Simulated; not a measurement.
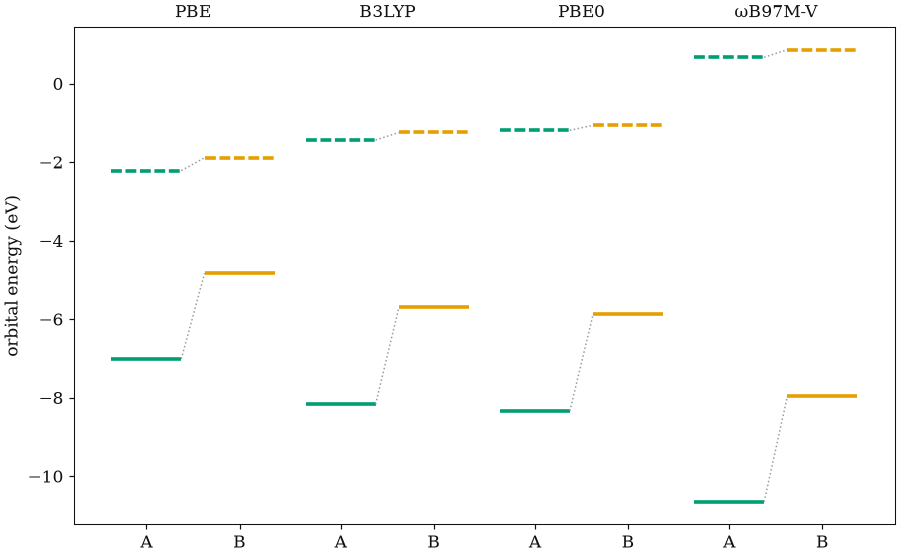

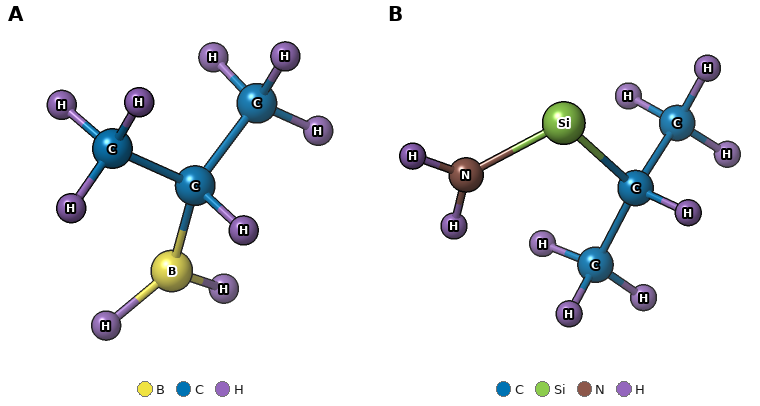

One change: A, C₃H₉B (SMILES BC(C)C), becomes B, C₃H₉NSi (SMILES CC(C)[Si]N). BH₂ on C is replaced by SiNH₂ (bound through Si). HOMO (solid) and LUMO (dashed) computed in def2-TZVPP at PBE0-D4/def2-TZVP geometries, both minima by their frequencies, gas phase. Empty levels above zero depend strongly on the basis.

> What does the change do to HOMO and LUMO?

PBE: the HOMO rises by 2.19 eV, the LUMO rises by 0.33 eV, and the separation goes from 4.80 to 2.94 eV. B3LYP: the HOMO rises by 2.46 eV, the LUMO rises by 0.19 eV, and the separation goes from 6.73 to 4.46 eV. PBE0: the HOMO rises by 2.47 eV, the LUMO rises by 0.13 eV, and the separation goes from 7.15 to 4.81 eV. ωB97M-V: the HOMO rises by 2.69 eV, the LUMO rises by 0.20 eV, and the separation goes from 11.32 to 8.83 eV.

> Do the functionals agree on the effect?

They agree on the direction for both levels; the HOMO shift lies between 2.19 and 2.69 eV and the LUMO shift between 0.13 and 0.33 eV, while the separations themselves differ by up to 6.5 eV between functionals.

Caveats: one conformer of each flexible molecule.
